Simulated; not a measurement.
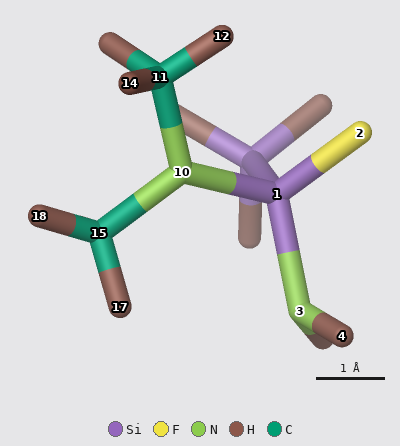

*The input geometry (stick view, seen at a tilt; atoms are numbered from 1 in the order of the input).*

Molecular dynamics, with input and output: C2H11FN2Si2 (part 1 of 3)

C2H11FN2Si2, computed with RKS PBE-D4/STO-3G.

It belongs to a series of runs on one base structure; here: dynamics from the last frame of an earlier run. Figures and captions count atoms from 1; the log counts them from 0 in places.

The program's output:
```
Engine: dft, x86_64-unknown-linux-gnu
Functional definition: PBE
  parameter kappa = 0.804
  parameter beta = 0.06672455060314922
  exchange = pbe_x(kappa = kappa, mu = beta*pi^2/3)
  correlation = pbe_c(beta = beta)
774 factors; integrals over basis functions are off by at most 1.4e-5 eV
mean field evaluation 1: about -23397.2455 eV, gradient 3.4e1 eV
mean field evaluation 2: about -23391.7522 eV, gradient 5.5e1 eV
mean field evaluation 4: about -23400.9747 eV, gradient 3.5e0 eV
mean field evaluation 8: about -23400.8683 eV, gradient 7.1e-2 eV
mean field evaluation 16: about -23400.8683 eV, gradient 1.7e-5 eV
mean field -23400.86832224 eV, -859.9660491642 hartree, gradient 1.7e-5 eV, S^2 0.000000; 0 other end points of the search recorded, 0 dependent functions left out
the calculation of the forces begins
reference -23400.86835281 eV, -859.9660502874 hartree; 37, 37 occupied and 17, 17 virtual orbitals, 774 factors
md step     0: t =     0.00 fs  T =   300.0 K  F+E_penalty+E_count = -23401.33739942 eV  E_kin = 0.620448 eV  conserved = -23400.71695143 eV  (25 SCF iters)
these checks for a lower state are left out or cut short: starts, cluster_reference, orbital_swaps, neighbouring_geometries, increment
774 factors; integrals over basis functions are off by at most 1.4e-5 eV
mean field -23400.88037822 eV, -859.9664922131 hartree, gradient 2.5e-5 eV, S^2 0.000000; 0 other end points of the search recorded, 0 dependent functions left out
the calculation of the forces begins
reference -23400.88040879 eV, -859.9664933366 hartree; 37, 37 occupied and 17, 17 virtual orbitals, 774 factors
md step     1: t =     0.25 fs  T =   305.7 K  F+E_penalty+E_count = -23401.34922197 eV  E_kin = 0.632209 eV  conserved = -23400.71701323 eV  (20 SCF iters)
[... from here on the SCF iterations and repeated set-up lines of each step are left out, up to the last step ...]
md step     2: t =     0.50 fs  T =   312.5 K  F+E_penalty+E_count = -23401.36342471 eV  E_kin = 0.646335 eV  conserved = -23400.71708917 eV  (21 SCF iters)
md step     3: t =     0.75 fs  T =   319.9 K  F+E_penalty+E_count = -23401.37879831 eV  E_kin = 0.661625 eV  conserved = -23400.71717231 eV  (20 SCF iters)
md step     4: t =     1.00 fs  T =   327.2 K  F+E_penalty+E_count = -23401.39401986 eV  E_kin = 0.676763 eV  conserved = -23400.71725467 eV  (21 SCF iters)
md step     5: t =     1.25 fs  T =   333.8 K  F+E_penalty+E_count = -23401.40777650 eV  E_kin = 0.690444 eV  conserved = -23400.71732837 eV  (20 SCF iters)
md step     6: t =     1.50 fs  T =   339.2 K  F+E_penalty+E_count = -23401.41888433 eV  E_kin = 0.701491 eV  conserved = -23400.71738693 eV  (20 SCF iters)
md step     7: t =     1.75 fs  T =   342.8 K  F+E_penalty+E_count = -23401.42639017 eV  E_kin = 0.708954 eV  conserved = -23400.71742595 eV  (21 SCF iters)
md step     8: t =     2.00 fs  T =   344.4 K  F+E_penalty+E_count = -23401.42964607 eV  E_kin = 0.712187 eV  conserved = -23400.71744286 eV  (21 SCF iters)
md step     9: t =     2.25 fs  T =   343.7 K  F+E_penalty+E_count = -23401.42835175 eV  E_kin = 0.710892 eV  conserved = -23400.71743701 eV  (21 SCF iters)
md step    10: t =     2.50 fs  T =   340.9 K  F+E_penalty+E_count = -23401.42256253 eV  E_kin = 0.705122 eV  conserved = -23400.71740949 eV  (21 SCF iters)
md step    11: t =     2.75 fs  T =   336.2 K  F+E_penalty+E_count = -23401.41266645 eV  E_kin = 0.695262 eV  conserved = -23400.71736483 eV  (22 SCF iters)
md step    12: t =     3.00 fs  T =   329.7 K  F+E_penalty+E_count = -23401.39932788 eV  E_kin = 0.681971 eV  conserved = -23400.71730694 eV  (22 SCF iters)
md step    13: t =     3.25 fs  T =   322.1 K  F+E_penalty+E_count = -23401.38341823 eV  E_kin = 0.666116 eV  conserved = -23400.71724220 eV  (22 SCF iters)
md step    14: t =     3.50 fs  T =   313.7 K  F+E_penalty+E_count = -23401.36592719 eV  E_kin = 0.648681 eV  conserved = -23400.71717522 eV  (21 SCF iters)
md step    15: t =     3.75 fs  T =   304.9 K  F+E_penalty+E_count = -23401.34787794 eV  E_kin = 0.630684 eV  conserved = -23400.71711156 eV  (21 SCF iters)
md step    16: t =     4.00 fs  T =   296.4 K  F+E_penalty+E_count = -23401.33024264 eV  E_kin = 0.613094 eV  conserved = -23400.71705580 eV  (21 SCF iters)
md step    17: t =     4.25 fs  T =   288.5 K  F+E_penalty+E_count = -23401.31387261 eV  E_kin = 0.596757 eV  conserved = -23400.71701262 eV  (21 SCF iters)
md step    18: t =     4.50 fs  T =   281.6 K  F+E_penalty+E_count = -23401.29944100 eV  E_kin = 0.582345 eV  conserved = -23400.71698296 eV  (21 SCF iters)
md step    19: t =     4.75 fs  T =   275.8 K  F+E_penalty+E_count = -23401.28741299 eV  E_kin = 0.570324 eV  conserved = -23400.71696711 eV  (21 SCF iters)
md step    20: t =     5.00 fs  T =   271.2 K  F+E_penalty+E_count = -23401.27803450 eV  E_kin = 0.560939 eV  conserved = -23400.71696437 eV  (21 SCF iters)
md step    21: t =     5.25 fs  T =   268.0 K  F+E_penalty+E_count = -23401.27134310 eV  E_kin = 0.554231 eV  conserved = -23400.71697336 eV  (21 SCF iters)
md step    22: t =     5.50 fs  T =   266.0 K  F+E_penalty+E_count = -23401.26719680 eV  E_kin = 0.550061 eV  conserved = -23400.71699093 eV  (21 SCF iters)
md step    23: t =     5.75 fs  T =   265.0 K  F+E_penalty+E_count = -23401.26532054 eV  E_kin = 0.548156 eV  conserved = -23400.71701331 eV  (25 SCF iters)
md step    24: t =     6.00 fs  T =   265.1 K  F+E_penalty+E_count = -23401.26536267 eV  E_kin = 0.548169 eV  conserved = -23400.71703700 eV  (20 SCF iters)
md step    25: t =     6.25 fs  T =   265.8 K  F+E_penalty+E_count = -23401.26695400 eV  E_kin = 0.549735 eV  conserved = -23400.71705805 eV  (20 SCF iters)
md step    26: t =     6.50 fs  T =   267.2 K  F+E_penalty+E_count = -23401.26976642 eV  E_kin = 0.552528 eV  conserved = -23400.71707332 eV  (20 SCF iters)
md step    27: t =     6.75 fs  T =   269.0 K  F+E_penalty+E_count = -23401.27356097 eV  E_kin = 0.556312 eV  conserved = -23400.71708113 eV  (21 SCF iters)
md step    28: t =     7.00 fs  T =   271.2 K  F+E_penalty+E_count = -23401.27821803 eV  E_kin = 0.560968 eV  conserved = -23400.71708000 eV  (20 SCF iters)
md step    29: t =     7.25 fs  T =   273.9 K  F+E_penalty+E_count = -23401.28374901 eV  E_kin = 0.566506 eV  conserved = -23400.71707132 eV  (21 SCF iters)
md step    30: t =     7.50 fs  T =   277.1 K  F+E_penalty+E_count = -23401.29027873 eV  E_kin = 0.573048 eV  conserved = -23400.71705799 eV  (21 SCF iters)
md step    31: t =     7.75 fs  T =   280.8 K  F+E_penalty+E_count = -23401.29800285 eV  E_kin = 0.580785 eV  conserved = -23400.71704456 eV  (21 SCF iters)
md step    32: t =     8.00 fs  T =   285.2 K  F+E_penalty+E_count = -23401.30712153 eV  E_kin = 0.589913 eV  conserved = -23400.71703600 eV  (21 SCF iters)
md step    33: t =     8.25 fs  T =   290.4 K  F+E_penalty+E_count = -23401.31775944 eV  E_kin = 0.600549 eV  conserved = -23400.71703749 eV  (21 SCF iters)
md step    34: t =     8.50 fs  T =   296.2 K  F+E_penalty+E_count = -23401.32988313 eV  E_kin = 0.612657 eV  conserved = -23400.71705367 eV  (21 SCF iters)
md step    35: t =     8.75 fs  T =   302.7 K  F+E_penalty+E_count = -23401.34323086 eV  E_kin = 0.625972 eV  conserved = -23400.71708773 eV  (21 SCF iters)
md step    36: t =     9.00 fs  T =   309.4 K  F+E_penalty+E_count = -23401.35726899 eV  E_kin = 0.639958 eV  conserved = -23400.71713985 eV  (21 SCF iters)
md step    37: t =     9.25 fs  T =   316.1 K  F+E_penalty+E_count = -23401.37118973 eV  E_kin = 0.653811 eV  conserved = -23400.71720817 eV  (20 SCF iters)
md step    38: t =     9.50 fs  T =   322.3 K  F+E_penalty+E_count = -23401.38395018 eV  E_kin = 0.666493 eV  conserved = -23400.71728644 eV  (21 SCF iters)
md step    39: t =     9.75 fs  T =   327.3 K  F+E_penalty+E_count = -23401.39436004 eV  E_kin = 0.676822 eV  conserved = -23400.71736733 eV  (22 SCF iters)
md step    40: t =    10.00 fs  T =   330.5 K  F+E_penalty+E_count = -23401.40119963 eV  E_kin = 0.683585 eV  conserved = -23400.71744176 eV  (21 SCF iters)
md step    41: t =    10.25 fs  T =   331.5 K  F+E_penalty+E_count = -23401.40335961 eV  E_kin = 0.685685 eV  conserved = -23400.71750006 eV  (22 SCF iters)
md step    42: t =    10.50 fs  T =   329.9 K  F+E_penalty+E_count = -23401.39998490 eV  E_kin = 0.682272 eV  conserved = -23400.71753488 eV  (22 SCF iters)
md step    43: t =    10.75 fs  T =   325.4 K  F+E_penalty+E_count = -23401.39059859 eV  E_kin = 0.672878 eV  conserved = -23400.71753885 eV  (22 SCF iters)
md step    44: t =    11.00 fs  T =   317.9 K  F+E_penalty+E_count = -23401.37520241 eV  E_kin = 0.657506 eV  conserved = -23400.71750954 eV  (22 SCF iters)
md step    45: t =    11.25 fs  T =   307.9 K  F+E_penalty+E_count = -23401.35432654 eV  E_kin = 0.636689 eV  conserved = -23400.71744625 eV  (22 SCF iters)
md step    46: t =    11.50 fs  T =   295.7 K  F+E_penalty+E_count = -23401.32903316 eV  E_kin = 0.611485 eV  conserved = -23400.71735153 eV  (22 SCF iters)
md step    47: t =    11.75 fs  T =   282.1 K  F+E_penalty+E_count = -23401.30086575 eV  E_kin = 0.583432 eV  conserved = -23400.71723253 eV  (26 SCF iters)
md step    48: t =    12.00 fs  T =   268.1 K  F+E_penalty+E_count = -23401.27174206 eV  E_kin = 0.554438 eV  conserved = -23400.71709864 eV  (23 SCF iters)
md step    49: t =    12.25 fs  T =   254.6 K  F+E_penalty+E_count = -23401.24380441 eV  E_kin = 0.526635 eV  conserved = -23400.71696122 eV  (22 SCF iters)
md step    50: t =    12.50 fs  T =   242.8 K  F+E_penalty+E_count = -23401.21923873 eV  E_kin = 0.502195 eV  conserved = -23400.71683324 eV  (23 SCF iters)
md step    51: t =    12.75 fs  T =   233.6 K  F+E_penalty+E_count = -23401.20007822 eV  E_kin = 0.483141 eV  conserved = -23400.71672610 eV  (22 SCF iters)
md step    52: t =    13.00 fs  T =   227.8 K  F+E_penalty+E_count = -23401.18801972 eV  E_kin = 0.471160 eV  conserved = -23400.71664991 eV  (23 SCF iters)
md step    53: t =    13.25 fs  T =   226.0 K  F+E_penalty+E_count = -23401.18426862 eV  E_kin = 0.467449 eV  conserved = -23400.71661130 eV  (22 SCF iters)
md step    54: t =    13.50 fs  T =   228.5 K  F+E_penalty+E_count = -23401.18943455 eV  E_kin = 0.472617 eV  conserved = -23400.71661313 eV  (22 SCF iters)
md step    55: t =    13.75 fs  T =   235.3 K  F+E_penalty+E_count = -23401.20348648 eV  E_kin = 0.486633 eV  conserved = -23400.71665369 eV  (22 SCF iters)
md step    56: t =    14.00 fs  T =   246.0 K  F+E_penalty+E_count = -23401.22577257 eV  E_kin = 0.508850 eV  conserved = -23400.71672870 eV  (23 SCF iters)
md step    57: t =    14.25 fs  T =   260.2 K  F+E_penalty+E_count = -23401.25509232 eV  E_kin = 0.538077 eV  conserved = -23400.71683026 eV  (23 SCF iters)
md step    58: t =    14.50 fs  T =   276.9 K  F+E_penalty+E_count = -23401.28981424 eV  E_kin = 0.572689 eV  conserved = -23400.71694949 eV  (22 SCF iters)
md step    59: t =    14.75 fs  T =   295.3 K  F+E_penalty+E_count = -23401.32801554 eV  E_kin = 0.610773 eV  conserved = -23400.71707677 eV  (22 SCF iters)
md step    60: t =    15.00 fs  T =   314.4 K  F+E_penalty+E_count = -23401.36763068 eV  E_kin = 0.650273 eV  conserved = -23400.71720366 eV  (21 SCF iters)
md step    61: t =    15.25 fs  T =   333.2 K  F+E_penalty+E_count = -23401.40659000 eV  E_kin = 0.689125 eV  conserved = -23400.71732226 eV  (22 SCF iters)
md step    62: t =    15.50 fs  T =   350.7 K  F+E_penalty+E_count = -23401.44294417 eV  E_kin = 0.725385 eV  conserved = -23400.71742764 eV  (22 SCF iters)
md step    63: t =    15.75 fs  T =   366.2 K  F+E_penalty+E_count = -23401.47495990 eV  E_kin = 0.757325 eV  conserved = -23400.71751383 eV  (22 SCF iters)
md step    64: t =    16.00 fs  T =   378.8 K  F+E_penalty+E_count = -23401.50120130 eV  E_kin = 0.783511 eV  conserved = -23400.71757793 eV  (22 SCF iters)
md step    65: t =    16.25 fs  T =   388.2 K  F+E_penalty+E_count = -23401.52058411 eV  E_kin = 0.802860 eV  conserved = -23400.71761803 eV  (22 SCF iters)
md step    66: t =    16.50 fs  T =   393.9 K  F+E_penalty+E_count = -23401.53241386 eV  E_kin = 0.814679 eV  conserved = -23400.71763271 eV  (29 SCF iters)
md step    67: t =    16.75 fs  T =   395.9 K  F+E_penalty+E_count = -23401.53640971 eV  E_kin = 0.818686 eV  conserved = -23400.71762125 eV  (29 SCF iters)
md step    68: t =    17.00 fs  T =   394.1 K  F+E_penalty+E_count = -23401.53271455 eV  E_kin = 0.815025 eV  conserved = -23400.71758432 eV  (29 SCF iters)
md step    69: t =    17.25 fs  T =   388.9 K  F+E_penalty+E_count = -23401.52188873 eV  E_kin = 0.804254 eV  conserved = -23400.71752321 eV  (22 SCF iters)
md step    70: t =    17.50 fs  T =   380.7 K  F+E_penalty+E_count = -23401.50488795 eV  E_kin = 0.787327 eV  conserved = -23400.71744098 eV  (26 SCF iters)
md step    71: t =    17.75 fs  T =   370.2 K  F+E_penalty+E_count = -23401.48301802 eV  E_kin = 0.765545 eV  conserved = -23400.71734148 eV  (22 SCF iters)
md step    72: t =    18.00 fs  T =   358.0 K  F+E_penalty+E_count = -23401.45786670 eV  E_kin = 0.740493 eV  conserved = -23400.71722945 eV  (21 SCF iters)
md step    73: t =    18.25 fs  T =   345.2 K  F+E_penalty+E_count = -23401.43121482 eV  E_kin = 0.713942 eV  conserved = -23400.71711436 eV  (22 SCF iters)
md step    74: t =    18.50 fs  T =   332.5 K  F+E_penalty+E_count = -23401.40491338 eV  E_kin = 0.687737 eV  conserved = -23400.71700221 eV  (21 SCF iters)
md step    75: t =    18.75 fs  T =   320.9 K  F+E_penalty+E_count = -23401.38076024 eV  E_kin = 0.663669 eV  conserved = -23400.71690118 eV  (22 SCF iters)
md step    76: t =    19.00 fs  T =   311.1 K  F+E_penalty+E_count = -23401.36036643 eV  E_kin = 0.643341 eV  conserved = -23400.71682040 eV  (21 SCF iters)
md step    77: t =    19.25 fs  T =   303.7 K  F+E_penalty+E_count = -23401.34502953 eV  E_kin = 0.628042 eV  conserved = -23400.71676620 eV  (22 SCF iters)
md step    78: t =    19.50 fs  T =   299.1 K  F+E_penalty+E_count = -23401.33563324 eV  E_kin = 0.618655 eV  conserved = -23400.71674130 eV  (21 SCF iters)
md step    79: t =    19.75 fs  T =   297.6 K  F+E_penalty+E_count = -23401.33258566 eV  E_kin = 0.615586 eV  conserved = -23400.71674843 eV  (22 SCF iters)
md step    80: t =    20.00 fs  T =   299.2 K  F+E_penalty+E_count = -23401.33579019 eV  E_kin = 0.618738 eV  conserved = -23400.71678551 eV  (22 SCF iters)
md step    81: t =    20.25 fs  T =   303.4 K  F+E_penalty+E_count = -23401.34466764 eV  E_kin = 0.627536 eV  conserved = -23400.71684914 eV  (21 SCF iters)
md step    82: t =    20.50 fs  T =   309.9 K  F+E_penalty+E_count = -23401.35821331 eV  E_kin = 0.640982 eV  conserved = -23400.71693365 eV  (22 SCF iters)
md step    83: t =    20.75 fs  T =   318.0 K  F+E_penalty+E_count = -23401.37508762 eV  E_kin = 0.657741 eV  conserved = -23400.71703193 eV  (21 SCF iters)
md step    84: t =    21.00 fs  T =   327.0 K  F+E_penalty+E_count = -23401.39372848 eV  E_kin = 0.676260 eV  conserved = -23400.71713658 eV  (21 SCF iters)
md step    85: t =    21.25 fs  T =   336.0 K  F+E_penalty+E_count = -23401.41247311 eV  E_kin = 0.694882 eV  conserved = -23400.71724037 eV  (22 SCF iters)
md step    86: t =    21.50 fs  T =   344.3 K  F+E_penalty+E_count = -23401.42967789 eV  E_kin = 0.711972 eV  conserved = -23400.71733563 eV  (21 SCF iters)
md step    87: t =    21.75 fs  T =   351.0 K  F+E_penalty+E_count = -23401.44383162 eV  E_kin = 0.726022 eV  conserved = -23400.71741718 eV  (21 SCF iters)
md step    88: t =    22.00 fs  T =   355.8 K  F+E_penalty+E_count = -23401.45364699 eV  E_kin = 0.735750 eV  conserved = -23400.71748058 eV  (22 SCF iters)
md step    89: t =    22.25 fs  T =   357.9 K  F+E_penalty+E_count = -23401.45813305 eV  E_kin = 0.740169 eV  conserved = -23400.71752238 eV  (22 SCF iters)
md step    90: t =    22.50 fs  T =   357.1 K  F+E_penalty+E_count = -23401.45664677 eV  E_kin = 0.738635 eV  conserved = -23400.71754179 eV  (22 SCF iters)
md step    91: t =    22.75 fs  T =   353.4 K  F+E_penalty+E_count = -23401.44891882 eV  E_kin = 0.730882 eV  conserved = -23400.71753773 eV  (21 SCF iters)
md step    92: t =    23.00 fs  T =   346.7 K  F+E_penalty+E_count = -23401.43506506 eV  E_kin = 0.717026 eV  conserved = -23400.71751030 eV  (21 SCF iters)
md step    93: t =    23.25 fs  T =   337.3 K  F+E_penalty+E_count = -23401.41558108 eV  E_kin = 0.697560 eV  conserved = -23400.71746087 eV  (21 SCF iters)
md step    94: t =    23.50 fs  T =   325.6 K  F+E_penalty+E_count = -23401.39132237 eV  E_kin = 0.673340 eV  conserved = -23400.71739127 eV  (22 SCF iters)
md step    95: t =    23.75 fs  T =   312.1 K  F+E_penalty+E_count = -23401.36347254 eV  E_kin = 0.645547 eV  conserved = -23400.71730324 eV  (26 SCF iters)
md step    96: t =    24.00 fs  T =   297.7 K  F+E_penalty+E_count = -23401.33350161 eV  E_kin = 0.615648 eV  conserved = -23400.71720156 eV  (22 SCF iters)
md step    97: t =    24.25 fs  T =   283.0 K  F+E_penalty+E_count = -23401.30310176 eV  E_kin = 0.585331 eV  conserved = -23400.71709017 eV  (22 SCF iters)
md step    98: t =    24.50 fs  T =   269.0 K  F+E_penalty+E_count = -23401.27411124 eV  E_kin = 0.556429 eV  conserved = -23400.71697537 eV  (21 SCF iters)
md step    99: t =    24.75 fs  T =   256.7 K  F+E_penalty+E_count = -23401.24841294 eV  E_kin = 0.530817 eV  conserved = -23400.71686480 eV  (22 SCF iters)
these checks for a lower state are left out or cut short: starts, cluster_reference, orbital_swaps, neighbouring_geometries, increment
774 factors; integrals over basis functions are off by at most 1.9e-5 eV
mean field -23400.76468030 eV, -859.9622403931 hartree, gradient 8.4e-6 eV, S^2 0.000000; 0 other end points of the search recorded, 0 dependent functions left out
the calculation of the forces begins
reference -23400.76471039 eV, -859.9622414989 hartree; 37, 37 occupied and 17, 17 virtual orbitals, 774 factors
774 factors; integrals over basis functions are off by at most 1.9e-5 eV
mean field evaluation 704: about -23400.7647 eV, gradient 1.6e-4 eV
mean field -23400.76468030 eV, -859.9622403931 hartree, gradient 8.4e-6 eV, S^2 0.000000; 1 other end points of the search recorded, 0 dependent functions left out
the calculation of the forces begins
reference -23400.76471039 eV, -859.9622414989 hartree; 37, 37 occupied and 17, 17 virtual orbitals, 774 factors
md step   100: t =    25.00 fs  T =   246.7 K  F+E_penalty+E_count = -23401.22781221 eV  E_kin = 0.510292 eV  conserved = -23400.71676613 eV  (26 SCF iters)
```

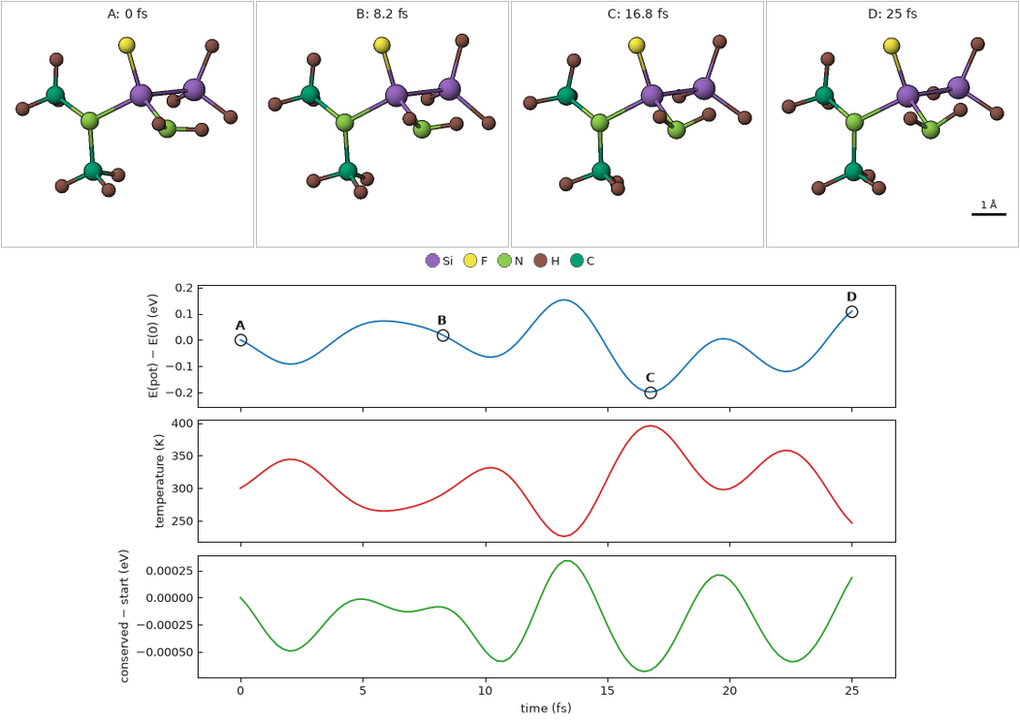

*Frames of the molecular dynamics (ball-and-stick, seen at a tilt) above the curves, on which the letters mark them.*

The trajectory kept here has 101 frames over 25 fs. The temperature starts at 300 K, ranges from 226 to 396 K and averages 317 K over the second half. The potential energy ends 0.110 eV above its first value. The conserved quantity stays within 0.001 eV. After an unweighted best fit of the last frame on the first, the root-mean-square displacement is 0.28 Å, and H5 has moved furthest (0.60 Å).

```
Total energy: -23401.22784230 eV, -859.9792612825 hartree
Atom 0 at     0.138378    -0.075804    -0.117578 Å, force     0.783801    -0.824752     0.065835 eV/Å
Atom 1 at     0.381779    -0.207305     1.535439 Å, force    -0.302602     0.070527    -0.473804 eV/Å
Atom 2 at     1.806513    -0.037542    -0.948111 Å, force     0.228203     0.110959     1.218462 eV/Å
Atom 3 at     2.435625    -0.678373    -0.298679 Å, force    -0.902994     0.457349    -0.723546 eV/Å
Atom 4 at     2.166167     0.918336    -0.568490 Å, force    -0.024708    -0.286858    -0.450667 eV/Å
Atom 5 at    -1.156785     1.750495    -0.620987 Å, force     0.720657    -1.323795     1.387857 eV/Å
Atom 6 at    -2.465633     1.260169    -0.829960 Å, force    -1.108551    -0.081358    -0.315591 eV/Å
Atom 7 at    -1.133310     2.660652     0.467558 Å, force    -0.255353     0.355994     1.025931 eV/Å
Atom 8 at    -0.695890     2.576369    -1.622829 Å, force     0.620539     0.905992    -2.061354 eV/Å
```

The PBE-D4/STO-3G dynamics run behind this (18 atoms in its input) took 4.5 min on one thread of Intel Xeon 6975P-C (Granite Rapids), with a peak memory of 0.13 GiB. The command was `dft run input.yaml --threads 1 --pin off --max-ram 2048MiB --backend cpu --events-out ev --progress --plain --runs-dir out`. The host was shared, and the program was a development build.
